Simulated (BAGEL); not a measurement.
**B3LYP/def2-TZVP (density fitting with qzvpp-jkfit) run of KLi (Lithium Potassium)**

What is the energy change on altering one bond length of KLi (Lithium Potassium) at B3LYP/def2-TZVP (density fitting with qzvpp-jkfit)? 

Program for the calculation: BAGEL 1.2.2.

16 further runs of the same task are left out: 16 set aside as unsound or not needed. Runs told in other sessions of the task aren't counted.

## (1) The system as given

KLi: 2 atoms, total charge 0, spin state singlet. As SMILES, `[Li][K]`. Geometry: the measured bond length.

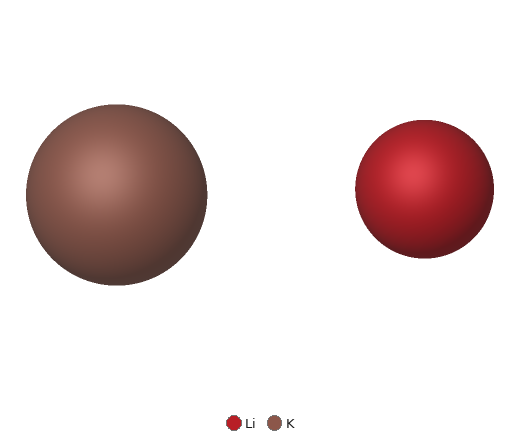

The structure, seen from a chosen angle (lithium red, potassium brown).

## (2) A single-point energy at B3LYP/def2-TZVP (density fitting with qzvpp-jkfit)

File job.json:

```json
{ "bagel" : [

{
  "title" : "molecule",
  "basis" : "def2-tzvp.json",
  "df_basis" : "qzvpp-jkfit",
  "angstrom" : true,
  "geometry" : [
    { "atom" : "Li", "xyz" : [    0.000000,    0.000000,    0.000000 ] },
    { "atom" : "K", "xyz" : [    0.000000,    0.000000,    3.270000 ] }
  ]
},
{
  "title" : "ks",
  "xc_func" : "b3lyp"
},
{
  "title" : "print",
  "file" : "orbitals.molden",
  "orbitals" : true
}

]}
```

The basis set def2-TZVP is read from a file made from the Basis Set Exchange's data (not shown).

Launch:

```bash
$ BAGEL_NUM_THREADS=1 BAGEL job.json > job.out
```

Log:

```text
* using 1 threads per process

  ===============================================================
  ===============================================================

  *** Geometry ***

  { "atom" : "Li", "xyz" : [      0.000000,      0.000000,      0.000000 ] },
  { "atom" : "K", "xyz" : [      0.000000,      0.000000,      6.179404 ] },

  Number of auxiliary basis functions:      211

  Since a DF basis is specified, we compute 2- and 3-index integrals:
    o Being stored without compression. Storage requirement is 0.004 GB

  Number of basis functions:       47
  Number of electrons      :       22

    * METHOD: MOLECULE                             0.06

  *** Kohn-Sham DFT ***

    * Removing 1919 points whose weight is below 1.00e-10
    * Grid points: 27893

  === Nuclear Repulsion ===
     9.2241899108

       - DIIS with orbital gradients will be used.

  === KS iteration (b3lyp / def2-tzvp.json) ===
      0       -588.21353048          0.06432530           0.06
      1       -572.38824275          0.17498875           0.05
      2       -590.87927386          0.08903592           0.05
      3       -590.94838276          0.15109009           0.05
      4       -603.68758824          0.15557074           0.05
      5       -595.22260114          0.21486293           0.05
      6       -606.29705949          0.06889709           0.05
      7       -607.10252303          0.03032260           0.05
      8       -607.30472782          0.01539321           0.05
      9       -607.43649041          0.00430660           0.05
     10       -607.43967659          0.00170970           0.05
     11       -607.44180303          0.00025691           0.05
     12       -607.44181820          0.00007500           0.05
     13       -607.44182131          0.00000925           0.05
     14       -607.44182136          0.00000163           0.05
     15       -607.44182136          0.00000026           0.05
     16       -607.44182136          0.00000010           0.05
     17       -607.44182136          0.00000002           0.05
     18       -607.44182136          0.00000000           0.05
    * SCF iteration converged.

    * Permanent dipole moment:
           (   -0.000000,    -0.000000,    -1.014816) a.u.

    * METHOD: KS                                   1.08

    * METHOD: PRINT                                0.01

  ===============================================================
```

It took 1.3 s on 1 thread of Arm Neoverse N1, shared host.

## (3) The distorted shape at the same level

File job.json:

```json
{ "bagel" : [

{
  "title" : "molecule",
  "basis" : "def2-tzvp.json",
  "df_basis" : "qzvpp-jkfit",
  "angstrom" : true,
  "geometry" : [
    { "atom" : "Li", "xyz" : [    0.000000,    0.000000,   -0.981000 ] },
    { "atom" : "K", "xyz" : [    0.000000,    0.000000,    3.270000 ] }
  ]
},
{ "title" : "ks", "xc_func" : "b3lyp" },
{ "title" : "print", "file" : "orbitals.molden", "orbitals" : true }

]}
```

The basis set def2-TZVP is read from a file made from the Basis Set Exchange's data (not shown).

Launch:

```bash
$ BAGEL_NUM_THREADS=1 BAGEL job.json > job.out
```

Log:

```text
* using 1 threads per process

  ===============================================================
  ===============================================================

  *** Geometry ***

  { "atom" : "Li", "xyz" : [      0.000000,      0.000000,     -1.853821 ] },
  { "atom" : "K", "xyz" : [      0.000000,      0.000000,      6.179404 ] },

  Number of auxiliary basis functions:      211

  Since a DF basis is specified, we compute 2- and 3-index integrals:
    o Being stored without compression. Storage requirement is 0.004 GB

  Number of basis functions:       47
  Number of electrons      :       22

    * METHOD: MOLECULE                             0.06

  *** Kohn-Sham DFT ***

    * Removing 1560 points whose weight is below 1.00e-10
    * Grid points: 28252

  === Nuclear Repulsion ===
     7.0955307006

       - DIIS with orbital gradients will be used.

  === KS iteration (b3lyp / def2-tzvp.json) ===
      0       -587.87226328          0.06361899           0.06
      1       -569.66888867          0.16500667           0.05
      2       -590.60557361          0.08522707           0.05
      3       -589.39893041          0.13099689           0.05
      4       -606.32723459          0.06077039           0.05
      5       -606.80599726          0.04250178           0.05
      6       -607.34901664          0.01577318           0.05
      7       -607.40840190          0.00661513           0.05
      8       -607.43343212          0.00164603           0.05
      9       -607.43397052          0.00063824           0.05
     10       -607.43434051          0.00010354           0.05
     11       -607.43434881          0.00001625           0.05
     12       -607.43434900          0.00000253           0.05
     13       -607.43434901          0.00000036           0.05
     14       -607.43434901          0.00000007           0.05
     15       -607.43434901          0.00000001           0.05
    * SCF iteration converged.

    * Permanent dipole moment:
           (   -0.000000,    -0.000000,    -1.246376) a.u.

    * METHOD: KS                                   0.92

    * METHOD: PRINT                                0.01

  ===============================================================
```

Run time: 1.1 s. Hardware: 1 thread of Arm Neoverse N1, shared host.

## (4) Outcome

Level: B3LYP/def2-TZVP (density fitting with qzvpp-jkfit).

| quantity | value |
| --- | --- |
| first shape: total energy | -607.44182 Eh |
| first shape: dipole moment | 2.58 D |
| first shape: HOMO energy | -3.22 eV |
| first shape: LUMO energy | -1.39 eV |
| first shape: HOMO–LUMO gap | 1.83 eV |
| distorted shape: total energy | -607.43435 Eh |
| distorted shape: dipole moment | 3.17 D |
| distorted shape: HOMO energy | -3.04 eV |
| distorted shape: LUMO energy | -1.69 eV |
| distorted shape: HOMO–LUMO gap | 1.35 eV |
| energy change with the Li1–K2 bond stretched from 3.270 to 4.251 Å | 0.203 eV |

With the Li1–K2 bond stretched from 3.270 to 4.251 Å the energy rises by 0.20 eV (4.7 kcal/mol). The first shape isn't relaxed at this level, so the change isn't measured from a minimum.
